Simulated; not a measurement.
# A bimetallic surface: Ta on Al(111), quarter in the top layer, both faces

How do strain and neighbours shift the levels in Ta on Al(111), quarter in the top layer, both faces? Spin–orbit coupling is left out of the bands throughout.

Main program and level: unnamed code; DFT, PBEsol, plane-wave PAW, default files, scalar-relativistic, in the first sound run; inputs show where later runs differ.

## 1. Set-up

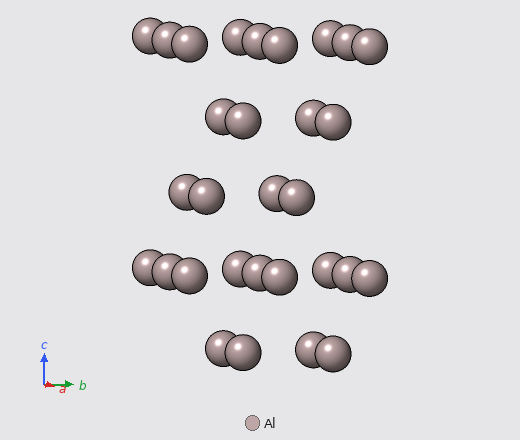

Start, viewed from the side, with the c axis up; aluminium light grey. 2×2×1 cells are drawn. Some periodic images of atoms are drawn too.

The cell holds 5 atoms: 5 Al. Cell: a = 2.857 Å, b = 2.857 Å, c = 23.330 Å, α = 90.0°, β = 90.0°, γ = 60.0°. It derives from Al. Vacuum lies along c.

## 2. The clean face

The clean face is the reference for what the added atoms change.

File input.yaml:

```yaml
crystal:
  lattice:
    - [2.856711396, 0.0, 0.0]
    - [1.428355698, 2.4739846402, 0.0]
    - [0.0, 0.0, 23.3299803501]
  atoms:
    - { symbol: Al, position: [0.0, 0.0, 0.699956884] }
    - { symbol: Al, position: [0.666666667, 0.666666667, 0.599978442] }
    - { symbol: Al, position: [0.333333333, 0.333333333, 0.5] }
    - { symbol: Al, position: [0.0, 0.0, 0.400021558] }
    - { symbol: Al, position: [0.666666667, 0.666666667, 0.300043116] }
kpoints:
  mp_grid: { grid: [18, 18, 1] }
scf:
  occupations: { method: fermi_dirac, width: 0.05 }
  n_extra_bands: 12
hamiltonian:
  xc: pbesol
  pseudopotentials: { kind: paw }
output:
  forces: true
  write_potential: true
  volumetric_format: []
  efg: { contact_densities: true }
  dos:
    projected: true
    de: 0.05
    e_range: [-30, 12]
    method: { smearing: { sigma: 0.1, scheme: gaussian } }
relax:
  f_tol: 0.03
  max_steps: 50
  constraints: [{ sites: [2] }]
```

Run with:

```console
$ dft run input.yaml --threads 4 --pin off --max-ram 12288MiB --backend cpu --events-out ev --progress --plain --runs-dir out
```

Numbers of over 12 decimals in the logs are rounded to 6 here.

Log:

```text
scf.n_extra_bands = 12 over 8 filled bands (N_el = 15.0): the run solves 20 bands
Engine: dft, x86_64-unknown-linux-gnu
Pseudopotentials: kind: paw
Pseudopotential: Al, paw, valence charge 3, recommended cutoff 420 eV (normal), Al.paw
Functional definition: PBEsol
  exchange = pbesol_x
  correlation = pbesol_c
Crystal: 5 atoms, lattice volume = 164.884 Å³
Basis set: ecut = 420 eV, 3233 PW (Γ), exchange–correlation on 40×40×320 points (8 copies of the dense FFT grid, shifted against one another)
Bands: 20, of which v1, the nominal top of the filled ones, is band 8 counted from 1 (7 counted from 0)
Symmetry: 12 space group operations
Space group: P-3m1 (ITA 164), of the structure as read, at distance tolerance 5.5e-5 Å
k-points: 37 of 324
Non-local potential: Al, projectors of the file, l = 0: 2, l = 1: 2, l = 2: 1
PAW form: soft (Blöchl's): semilocal exchange-correlation on the pseudo side does not see the compensation charge
PAW frozen core: Al, regenerated for the run's functional, and the local potential with it (the file was generated under x = pbe(κ = 0.804, μ = 0.219515), c = pbe(β = 0.066725))
PAW one-centre angular grid: Al, 110 points (default); XC on 64 Gauss nodes
Initial density: superposition of atomic densities (neutral atoms: chi_scale 0, normalization atom), corrected by the library's trained network
Initial wavefunctions: pseudopotential atomic-orbital guess
Functional: x = pbesol(κ = 0.804, μ = 0.123457), c = pbesol(β = 0.046)
SCF iter   1: F=—  HF=-2621.876658 eV  |F-HF|=—  |Δ(HF+E_count)|=         —  Δρ=1.30e-3  dr2=4.56e-2  ethr=1.77e-3  ⟨swp⟩=9.1  Hψ=5861  notcnv=0  defer=46
preconditioner: auto → LDOS  [metal: Δε(μ)=0.108 eV  Ē_g=8.796 eV  σ=0.050 eV  W_gap=0.49  n_scr=12 (ndim 8)  ℏωp=11.2 eV  f_vac=0.394  D(μ)=1.96/eV (n_scr^D=10)  β→1.0]
SCF iter   2: F=—  HF=-2621.875713 eV  |F-HF|=—  |Δ(HF+E_count)|=   9.45e-4  Δρ=3.78e-4  dr2=9.65e-4  ethr=3.04e-4  ⟨swp⟩=2.2  Hψ=1196  notcnv=0  defer=159
SCF iter   3: F=—  HF=-2621.875631 eV  |F-HF|=—  |Δ(HF+E_count)|=   8.16e-5  Δρ=7.68e-5  dr2=1.04e-4  ethr=6.44e-6  ⟨swp⟩=2.6  Hψ=880  notcnv=0  defer=163
iter 4 did not close the SCF: its close was put off for the readings that it lacked (scf_convergence_deferred on its scf_iter line)
SCF iter   4: F=-2621.875627 eV  HF=-2621.875630 eV  |F-HF|=2.42e-6  |Δ(HF+E_count)|=   1.83e-6  Δρ=1.75e-5  dr2=3.53e-6  ethr=6.92e-7  ⟨swp⟩=1.3  Hψ=653  notcnv=0  defer=163
iter 5 did not close the SCF: its close was put off for the readings that it lacked (scf_convergence_deferred on its scf_iter line)
SCF iter   5: F=-2621.875630 eV  HF=-2621.875630 eV  |F-HF|=7.52e-9  |Δ(HF+E_count)|=   5.02e-7  Δρ=2.82e-6  dr2=6.50e-8  ethr=2.36e-8  ⟨swp⟩=1.9  Hψ=735  notcnv=0  defer=162
SCF iter   6: F=-2621.875630 eV  HF=-2621.875630 eV  |F-HF|=1.42e-9  |Δ(HF+E_count)|=   3.92e-8  Δρ=8.80e-7  dr2=2.66e-9  ethr=4.33e-10  ⟨swp⟩=12.8  Hψ=5361  notcnv=0
SCF 1 converged in 6 iterations: F = -2621.875630 eV  dr2 = 2.66e-9
  greatest PAW one-centre occupation: 0.465 electrons in one spin orbital (limit 2), on the Al atom at site 4 (counted from 0), in its partial waves of l = 0
relax step   1: F+E_penalty+E_count = -2621.87563006 eV  Δ(F+E_penalty+E_count) = +0.000e0 eV  max|allowed force component| = 1.009e-1 eV/Å  Δτ_max = 0.0000 Å  (6 SCF iters, dr2 threshold 2.25e-5 eV, accepted)
Initial density: handed on by an earlier stage of this run
Initial wavefunctions: those handed on with the density
iter 1 solved again at ethr=1.98e-4 eV; its pass at ethr=3.10e-3 eV (dr2=2.98e-2 eV) is discarded
SCF iter   1: F=—  HF=-2621.879972 eV  |F-HF|=—  |Δ(HF+E_count)|=         —  Δρ=1.10e-3  dr2=3.18e-2  ethr=1.98e-4  ⟨swp⟩=1.9  Hψ=3111  notcnv=0  defer=188
preconditioner: auto → LDOS  [metal: Δε(μ)=0.063 eV  Ē_g=8.815 eV  σ=0.050 eV  W_gap=0.28  n_scr=12 (ndim 8)  ℏωp=11.2 eV  f_vac=0.394  D(μ)=1.75/eV (n_scr^D=10)  β→1.0]
SCF iter   2: F=—  HF=-2621.878044 eV  |F-HF|=—  |Δ(HF+E_count)|=   1.93e-3  Δρ=3.63e-4  dr2=2.15e-3  ethr=1.98e-4  ⟨swp⟩=1.8  Hψ=645  notcnv=0  defer=188
SCF iter   3: F=—  HF=-2621.877704 eV  |F-HF|=—  |Δ(HF+E_count)|=   3.41e-4  Δρ=7.45e-5  dr2=7.86e-5  ethr=1.43e-5  ⟨swp⟩=2.1  Hψ=830  notcnv=0  defer=188
SCF iter   4: F=—  HF=-2621.877692 eV  |F-HF|=—  |Δ(HF+E_count)|=   1.10e-5  Δρ=1.48e-5  dr2=2.57e-6  ethr=5.24e-7  ⟨swp⟩=1.4  Hψ=761  notcnv=0  defer=188
SCF iter   5: F=-2621.877693 eV  HF=-2621.877693 eV  |F-HF|=2.12e-8  |Δ(HF+E_count)|=   4.69e-7  Δρ=3.27e-6  dr2=4.84e-8  ethr=6.67e-10  ⟨swp⟩=14.0  Hψ=5482  notcnv=0
SCF 2 converged in 5 iterations: F = -2621.877693 eV  dr2 = 4.84e-8
relax step   2: F+E_penalty+E_count = -2621.87769295 eV  Δ(F+E_penalty+E_count) = -2.063e-3 eV  max|allowed force component| = 4.223e-2 eV/Å  Δτ_max = 0.0383 Å  (5 SCF iters, accepted)
SCF iter   1: F=—  HF=-2621.878275 eV  |F-HF|=—  |Δ(HF+E_count)|=         —  Δρ=3.05e-4  dr2=2.45e-3  ethr=1.61e-4  ⟨swp⟩=3.2  Hψ=1878  notcnv=0  defer=193
preconditioner: auto → LDOS  [metal: Δε(μ)=0.070 eV  Ē_g=8.793 eV  σ=0.050 eV  W_gap=0.32  n_scr=12 (ndim 8)  ℏωp=11.2 eV  f_vac=0.394  D(μ)=1.81/eV (n_scr^D=10)  β→1.0]
SCF iter   2: F=—  HF=-2621.878125 eV  |F-HF|=—  |Δ(HF+E_count)|=   1.49e-4  Δρ=9.43e-5  dr2=1.24e-4  ethr=1.64e-5  ⟨swp⟩=1.3  Hψ=1052  notcnv=0  defer=193
SCF iter   3: F=—  HF=-2621.878101 eV  |F-HF|=—  |Δ(HF+E_count)|=   2.40e-5  Δρ=2.12e-5  dr2=5.72e-6  ethr=8.25e-7  ⟨swp⟩=2.2  Hψ=838  notcnv=0  defer=193
SCF iter   4: F=—  HF=-2621.878081 eV  |F-HF|=—  |Δ(HF+E_count)|=   2.02e-5  Δρ=4.35e-6  dr2=2.26e-7  ethr=3.81e-8  ⟨swp⟩=1.2  Hψ=592  notcnv=0  defer=193
SCF iter   5: F=-2621.878081 eV  HF=-2621.878081 eV  |F-HF|=2.38e-10  |Δ(HF+E_count)|=   4.03e-8  Δρ=1.06e-6  dr2=3.54e-9  ethr=6.67e-10  ⟨swp⟩=13.3  Hψ=4604  notcnv=0
SCF 3 converged in 5 iterations: F = -2621.878081 eV  dr2 = 3.54e-9
relax step   3: F+E_penalty+E_count = -2621.87808130 eV  Δ(F+E_penalty+E_count) = -3.884e-4 eV  max|allowed force component| = 1.540e-4 eV/Å  Δτ_max = 0.0106 Å  (5 SCF iters, accepted)
NSCF: frozen V_eff on 37 k-points
the band table was solved once a step of the walk had ended and its energy, with any forces and stress, was formed, with the checks that follow a solve (5709 applications of the Hamiltonian). They found nothing against the state; the energy, forces and stress were not computed again (output.eigenvalues in the input reference)
WARN: The output density's exchange-correlation potential varies sharply where the density is thin. Do not read a vacuum level from v_tot or v_xc, or from such a field of the output density. On a cell that repeats whose density bears no net charge and no dipole along the vacuum's axis use v_es (v_loc + v_h of the components); under efield.dipole_correction with no amplitude use v_es + v_field, which holds any externa [...]
SCF converged after 5 iterations
Free energy (F): -2621.878081 eV
Harris-Foulkes:  -2621.878081 eV  (|F-HF|=2.38e-10)
Internal energy: -2621.862215 eV  (E = F + TS)
E sigma→0 (E₀):  -2621.870148 eV
Entropy (-TS):   -0.015867 eV (-3.173 meV/atom)
Fermi energy:    1.907292 eV
--- Per-component energies (eV) ---
  E_band       = -34.470992
  E_kinetic    = 110.747190
  E_local      = -2805.794133  (includes V_loc(G=0)·N_el)
  E_nonlocal   = 52.342929
  E_hartree    = 1384.571619
  E_xc         = -194.843048
  E_vxc        = -142.925544  (∫ρ·V_xc dr)
  E_paw        = -2273.423644  (= ΣΔE_a)
  E_vpaw       = -17.982277  (= ΣTr[D̂ρ^β])
  E_aug_tail   = -0.000013  (compensation charges beyond the density's cutoff)
  E_ewald      = 1104.441190
  E_core_change = 0.095695  (= ΣΔE_core)
  E_smearing   = -0.015867  (= −TS)
  E_closure    = 0.000000  (closes the sum)
  Σ components = -2621.878081   (vs F -2621.878081, Δ=0.00e0)
--- Forces (eV/Å), atoms counted from 1 ---
  atom   1  Al    -0.00000000     0.00000000    -0.00006703
  atom   2  Al    -0.00000000     0.00000000     0.00015399
  atom   3  Al    -0.00000000     0.00000000     0.00000000
  atom   4  Al     0.00000000    -0.00000000    -0.00015399
  atom   5  Al     0.00000000    -0.00000000     0.00006703
  max |Σ_I F_I| component: 1.16e-18 eV/Å
--- PAW observables at the nuclei: V_zz in 10²¹ V/m², potentials from the cell's mean, atoms counted from 1 ---
  atom   1  Al V_zz =    +1.338889   η = 0.0000   by run symmetry: allowed
            electrostatic potential = -1222.449434 V   contact ρ = 10047.159143 e/Å³
  atom   2  Al V_zz =    -0.340353   η = 0.0000   by run symmetry: allowed
            electrostatic potential = -1222.612626 V   contact ρ = 10045.598606 e/Å³
  atom   3  Al V_zz =    -0.237556   η = 0.0000   by run symmetry: allowed
            electrostatic potential = -1222.654880 V   contact ρ = 10045.516777 e/Å³
  atom   4  Al V_zz =    -0.340353   η = 0.0000   by run symmetry: allowed
            electrostatic potential = -1222.612626 V   contact ρ = 10045.598606 e/Å³
  atom   5  Al V_zz =    +1.338889   η = 0.0000   by run symmetry: allowed
            electrostatic potential = -1222.449434 V   contact ρ = 10047.159143 e/Å³
--- Band table (eV; the first three rows and the last of 37) ---
  k-point 0: bands = [... 4 lower, -3.6704, -1.6496, 0.8076, 3.1615, 5.0078, 6.1356, 6.3004, 8.3140, ... 8 higher]
  k-point 1: bands = [... 4 lower, -3.5972, -1.5798, 0.8772, 3.2301, 5.0784, 6.2076, 6.3721, 8.3797, ... 8 higher]
  k-point 2: bands = [... 4 lower, -3.3782, -1.3707, 1.0852, 3.4336, 5.2869, 6.4203, 6.5837, 8.5312, ... 8 higher]
  k-point 36: bands = [... 4 lower, -0.4739, -0.4739, 0.3526, 0.3526, 0.8659, 1.6386, 2.6057, 2.6057, ... 8 higher]
--- Relaxed structure (3 steps of the walk, 3 accepted, 0 SCFs on fresh bases) ---
  F+E_penalty+E_count = -2621.87808130 eV   max|allowed force component| = 1.540e-4 eV/Å
  atoms:
    - { symbol: Al, position: [-1.8502841315495654e-18, -1.110223025659133e-18, 0.699141] }
    - { symbol: Al, position: [0.666667, 0.666667, 0.598792] }
    - { symbol: Al, position: [0.333333, 0.333333, 0.500000] }
    - { symbol: Al, position: [0, -1.1102230256591321e-18, 0.401208] }
    - { symbol: Al, position: [0.666667, 0.666667, 0.300859] }
```

The job ended after 4.2 s (4 threads of Intel Xeon 6975P-C (Granite Rapids), shared host; peak memory 0.55 GiB; 15 s of CPU time).

Step by step:

```csv
step,energy less that of the first step (eV),largest force component (eV/Å)
1,0.0000,0.1009
2,-0.0021,0.0422
3,-0.0025,0.0002
```

The run keeps the 12 symmetry operations that it works with, so distortions that break them were not tested.

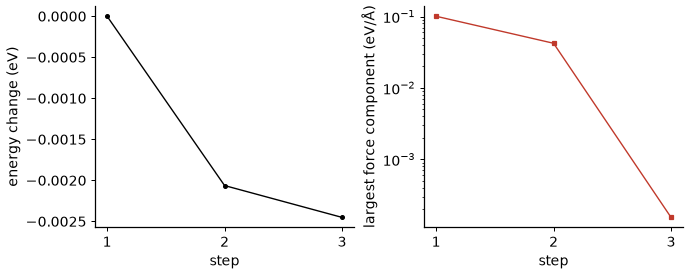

Energy and largest force along the relaxation.

The atoms that moved most (Å):

```csv
atom,dx,dy,dz,length
Al4,0.000,0.000,0.028,0.028
Al2,0.000,0.000,-0.028,0.028
Al5,0.000,0.000,0.019,0.019
Al1,0.000,0.000,-0.019,0.019
```

Final coordinates:

```xyz
5
Lattice="2.8567 0.0000 0.0000 1.4284 2.4740 0.0000 0.0000 0.0000 23.3300" Properties=species:S:1:pos:R:3
Al    0.0000    0.0000   16.3109
Al    2.8567    1.6493   13.9698
Al    1.4284    0.8247   11.6650
Al    0.0000    0.0000    9.3602
Al    2.8567    1.6493    7.0190
```

This step gave:

```
free energy                                    : -2621.8781 eV
energy at zero smearing                        : -2621.8701 eV
smearing term TS                               : 0.01587 eV
Fermi energy                                   : 1.907 eV
symmetry operations                            : 12
zero of energy                                 : Fermi level
share of occupied states in no projected shell : 0.0159 of the occupied states in the window
DOS at the Fermi level                         : 1.859 states/eV/cell
work function, upper face                      : 4.162 eV
work function, lower face                      : 4.162 eV
```

This run's widths, added to any smearing of the DOS itself: Gaussian 0.35 eV, Lorentzian 0.05 eV plus 0.08 an eV of depth. Intensity against binding energy, zero at the Fermi level; values in % of the maximum within 13 eV:

```csv
binding energy (eV),21.2 eV,100 eV,900 eV,1486.7 eV,5414.7 eV
0,53.5,54.6,53.3,52.8,52.0
2,69.1,75.8,68.1,65.9,63.0
4,69.7,68.4,69.7,69.5,69.0
6,56.4,53.7,56.6,56.8,56.8
8,43.5,40.1,43.8,44.3,44.7
10,26.7,21.2,27.4,28.6,29.9
12,-,2.65,3.41,3.55,3.71
```

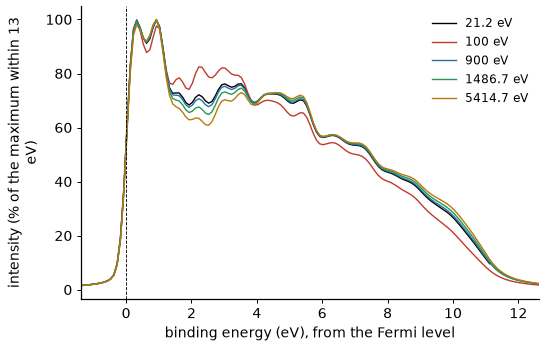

Intensity, plotted against binding energy.

The planar mean, electrostatic potential oscillates, so the rows of the table below give means over windows of 2.33 Å about each position, cut where the curve ends. Its maxima inside the range that stand out by 2 % of the span (Å: eV): 8.2: -0.410, 10.5: -0.581, 12.8: -0.581, 15.2: -0.410. Its minima: 7.0: -7.32, 9.3: -7.44, 11.7: -7.41, 14.0: -7.44, 16.3: -7.32.

From the Fermi level. The planar mean, electrostatic potential by z; means over each step:

```csv
z (Å),"planar mean, electrostatic potential (eV)"
1.17,4.16
3.50,4.14
5.83,-0.375
8.16,-4.56
10.48,-4.72
12.82,-4.72
15.14,-4.56
17.48,-0.521
19.80,4.14
22.13,4.16
```

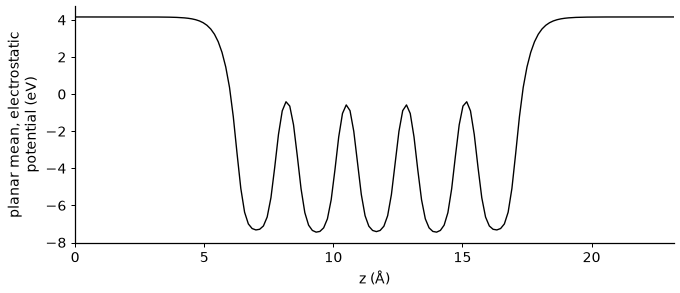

Planar mean, electrostatic potential, plotted against z.

Recipe: projected DOS times atomic cross section and asymmetry factor (linear light, 30° from the polarisation), occupied states only, Fermi edge at 300 K, a Lorentzian width of 0.05 eV growing by 0.08 eV per eV of binding energy, and a resolution of 0.35 eV. Each atom is damped by exp[−depth/(λ cos θ)], θ = 0° from the normal, λ from the universal curve. Curves are cut 10 eV under the photon energy, above any shell that the free atom's threshold puts out of reach, or at the lower edge of the window: 11.2 eV at 21.2 eV, 12.7 eV at 100 eV, 12.7 eV at 900 eV, 12.7 eV at 1486.7 eV and 12.7 eV at 5414.7 eV. Matrix elements of the solid and inelastic losses aren't modelled, nor non-dipole terms, which matter above 3 keV.

Share of each shell in the spectrum's area (%), by photon energy:

```csv
shell,21.2 eV,100 eV,900 eV,1486.7 eV,5414.7 eV
Al 3s,74.1,42.6,77.9,85.8,96.2
Al 3p,25.9,57.4,22.1,14.2,3.8
```

Cross sections used, in Mb an electron:

```csv
shell,21.2 eV,100 eV,900 eV,1486.7 eV,5414.7 eV
Al 3s,0.15,0.053,0.0011,3.5e-4,1.3e-5
Al 3p,0.070,0.040,1.9e-4,4.0e-5,4.4e-7
```

At the Fermi level the DOS is 1.86 states/eV a cell, and on the broadened curves Al 3p holds 69 % of the total there.

(Part 1 of 4 ends here.)

[Logs are printed without paths, hosts, clocks, repeated set-up lines and the standing remarks that a program may print on its own settings, such as how far it seeks lower states.]

[Hosts, paths, dates, database ids (printed as entryN), source tags and the programs' standing remarks are cut or masked in the printed files.]

[Maps of the electrostatic potential energy from the program leave out the sawtooth potential of an applied field or a dipole correction, so their vacuum need not be flat; work functions include it.]
